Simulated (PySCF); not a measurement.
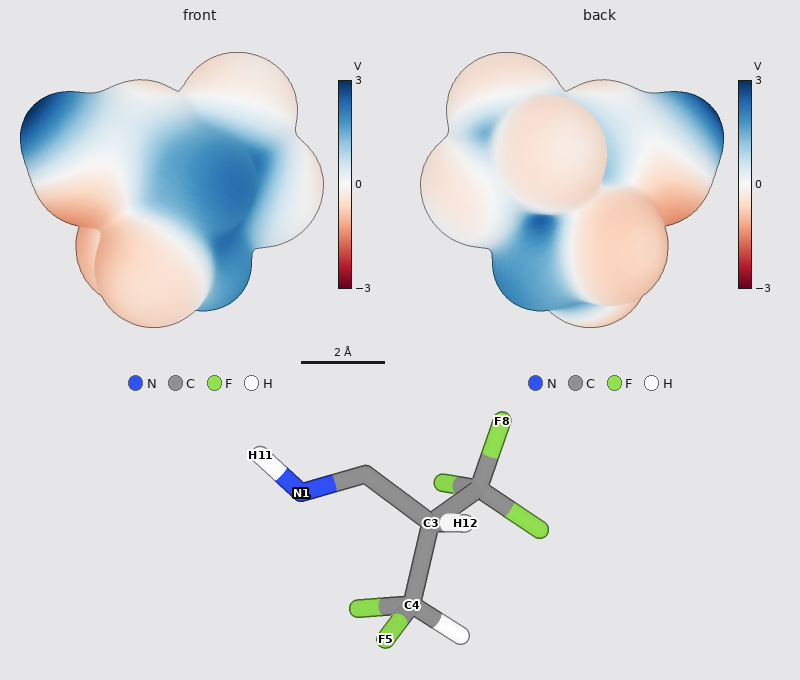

The picture shows: C$_{4}$H$_{3}$F$_{5}$N (doublet). The molecular electrostatic potential painted on the density surface at 0.004 e/bohr³, seen from the front and from behind; the colour scale runs from red (negative) to blue (positive). The bare structure is drawn below in the same view.

Geometry: GFN2-xTB.

Method: UKS B3LYP, pcH-1 on C F H N, non-relativistic, mean-field spin-orbit, GIAO in PySCF 2.14.0, density-fitted response routines.

```xyz
13

N     2.1127   -0.0666    0.9540
C     1.0144   -0.6113    0.8702
C    -0.2608   -0.0273    0.3923
C    -0.1197    1.2915   -0.4106
F     0.2399    2.2881    0.4223
F     0.8368    1.1960   -1.3499
C    -1.0095   -1.0703   -0.4412
F    -1.2662   -2.1727    0.2675
F    -2.1965   -0.5982   -0.8593
F    -0.3412   -1.4474   -1.5303
H     2.9305   -0.5489    1.3009
H    -0.8830    0.1855    1.2709
H    -1.0618    1.5823   -0.9046
```

Q: Where is the surface potential most negative and most positive?

A: The most negative region (about −1.3 V) lies over N1, the most positive (about +2.9 V) over H11. N1 is a likely acceptor of a hydrogen bond.

Run time: the PySCF run behind this (13 atoms in its input) took 94 s (wall time) on one thread of Arm Neoverse V2, with a peak memory of 1 GiB. The host was shared with other jobs.
